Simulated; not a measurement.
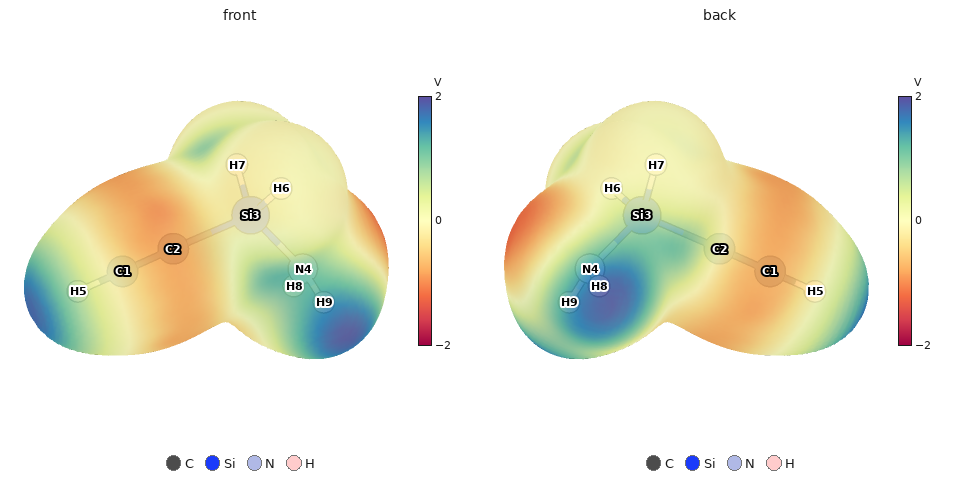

The picture shows: C₂H₅NSi (SMILES C#C[SiH2]N). The electrostatic potential painted on the density surface at 0.002 e/bohr³, seen from the front and from behind; red is negative and blue positive.

Geometry: PBE0-D4/def2-TZVP.

Computed with RKS PBE0-D4/def2-TZVPP.

```xyz
9

C     0.0135    0.6087   -2.3441
C     0.2086    0.4593   -1.1621
Si    0.4882    0.2177    0.6366
N    -0.5933   -0.8638    1.4073
H    -0.1566    0.7425   -3.3879
H     0.3464    1.5467    1.2769
H     1.8624   -0.3153    0.7911
H    -0.5276   -1.8512    1.2180
H    -1.5532   -0.5911    1.5471
```

Question: Describe the electrostatic potential map.

Answer: The most negative region (about −1.2 V) lies over N4, the most positive (about +1.9 V) over H8 and H9. N4 is a likely acceptor of a hydrogen bond.

Timing: the PBE0-D4/def2-TZVPP single point behind this (9 atoms in its input) took 3.7 s on 2 threads of Intel Xeon Platinum 8259CL. The host was shared, so the time is rough. The program was a development build.
